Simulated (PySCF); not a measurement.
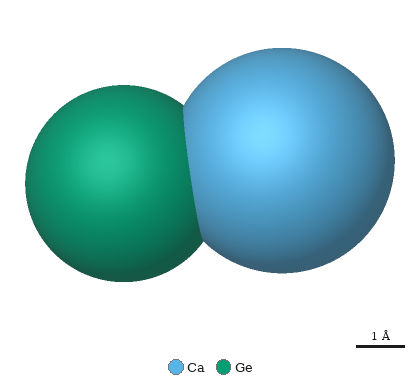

A diatomic species, drawn at its PBE0/3-21G (UKS) bond length. State: charge +1, doublet. Singly occupied orbitals: π↑. Program: PySCF 2.14.0; non-relativistic.

Give the equilibrium distance, the harmonic wavenumber and the dissociation energy to ground-configuration atoms with CCSD(T)/3-21G (ROHF); HF/3-21G (ROHF); LDA/3-21G (UKS); MP2/3-21G (ROHF); PBE/3-21G (UKS); PBE0/3-21G (UKS); r2SCAN/3-21G (UKS).

The species is CaGe⁺.

```tsv
level	r_e (Å)	ω_e (cm⁻¹)	D_e (eV)
CCSD(T)/3-21G (ROHF)	3.486	130	0.84
HF/3-21G (ROHF)	3.394	155	−0.13
LDA/3-21G (UKS)	3.273	159	1.44
MP2/3-21G (ROHF)	3.417	147	0.46
PBE/3-21G (UKS)	3.340	150	1.25
PBE0/3-21G (UKS)	3.349	147	1.04
r2SCAN/3-21G (UKS)	3.369	142	0.96
```

The determinant isn't a pure spin state (⟨S²⟩ up to 1.00).
